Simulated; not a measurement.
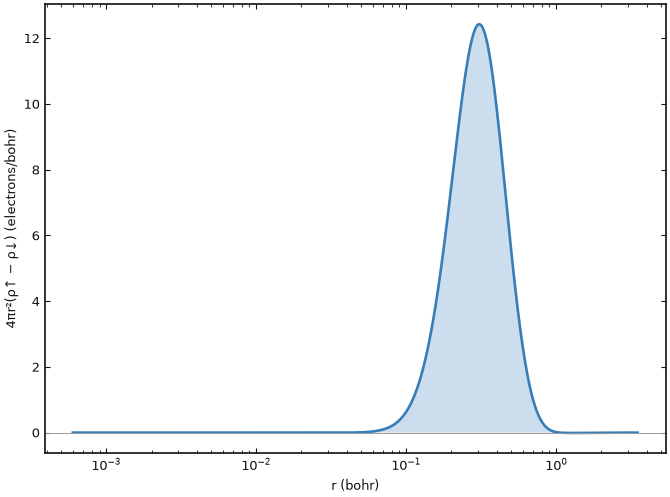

The Po²⁴⁺ ion; electrons: [Xe] 4f4 6s2 (high spin). The calculation used the in-house radial solver at this level: scalar-relativistic Kohn-Sham, PBE, spin-polarised, spherical densities, point nucleus.

The plot shows the radial spin density.

**Read the plot.**

The curve integrates to 4 unpaired electrons, held by 4f (+4). Its largest value, 12.4 electrons/bohr, lies near r = 0.31 bohr. Regions of the opposite sign hold 0.0058 electrons in all, from the polarisation of filled shells.

Timing: the run behind this took 0.38 s on one thread (processor not recorded).
